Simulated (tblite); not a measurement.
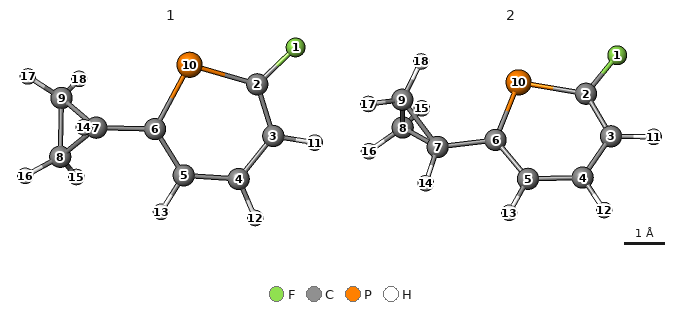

Two geometries of C8H8FP, drawn at one scale. One is the start of a relaxation, the other its converged end. The picture is a ball-and-stick view, seen face on.

Method: GFN2-xTB geometry optimisation, gas phase (tblite 0.8.0). 

Which of the two is the end point?

Answer. Structure 2 is the relaxed one. H15 moves most after the best rigid fit: 1.83 Å. By element the largest moves are H 1.83 Å, P 1.43 Å, F 1.42 Å, C 0.93 Å. Some distances before and after: C6–P10 1.869 → 1.753 Å, C2–P10 1.829 → 1.737 Å, C4–C5 1.409 → 1.385 Å, C6–C7 1.500 → 1.477 Å. Bond angles that change, for instance: C5–C6–C7 123.9° → 118.7°, F1–C2–P10 118.9° → 114.7°, C3–C2–P10 124.6° → 128.2°. Groups turn about C6–C7 by about 100°. The energy falls by 0.542 eV in 130 geometry steps.

The GFN2-xTB geometry optimisation behind this (18 atoms in its input) took 0.88 s (wall time) on one thread of Arm Neoverse V2, with a peak memory of 0.18 GiB. The host was shared, so the time is rough.
